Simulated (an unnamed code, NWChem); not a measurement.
# Predicting a hybrid from its neighbours: C3H9N (propylamine)

C3H9N: 13 atoms, total charge 0, spin state singlet. SMILES: `CCCN`. The shape is that of a PBE0-D4/def2-TZVP optimisation. This is one conformer, not always the lowest.

The HOMO–LUMO gap y, in eV, basis def2-SVP; a is the functional's share of exact exchange. Programs: unnamed code, NWChem 7.3.0.

| functional | program | a | y (eV) |
| --- | --- | --- | --- |
| TPSS | NWChem | 0 | 6.19 |
| r2SCAN | unnamed code | 0 | 6.85 |
| B3LYP | unnamed code | 0.2 | 7.58 |
| PBE0 | unnamed code | 0.25 | ? |
| r2SCAN0 | unnamed code | 0.25 | 8.92 |
| BHLYP | unnamed code | 0.5 | 10.38 |

Fit y = c + s·a to the known rows and predict PBE0.


1. Means of the 5 rows: a = 0.1900, y = 7.984.
2. Σ(Δa)² = 0.172, Σ(Δa·Δy) = 1.3512, so the slope is 1.3512/0.172 = 7.8558.
3. Intercept: 7.984 − (7.8558) × 0.1900 = 6.491. The largest residual of the fit is 0.48.
4. PBE0: 6.491 + (7.8558) × 0.25 = 8.45 eV.

The run gave 8.22 eV, so the prediction is off by +0.23 eV, within the scatter of the fit. Exact exchange lowers occupied levels and raises empty ones. The rows mix families of semi-local functionals, which the line can't see.

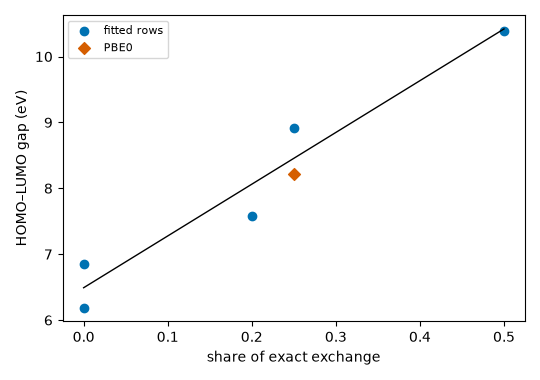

The fitted line, with the withheld row.

Wall time of the runs with 13 atoms in the input: unnamed code (5 runs), 10 to 17 s each. They ran on one thread of various AMD EPYC and Arm Neoverse processors. Each time covers all that its run computed. The hosts were shared, so the times are rough. The unnamed code was a development build.
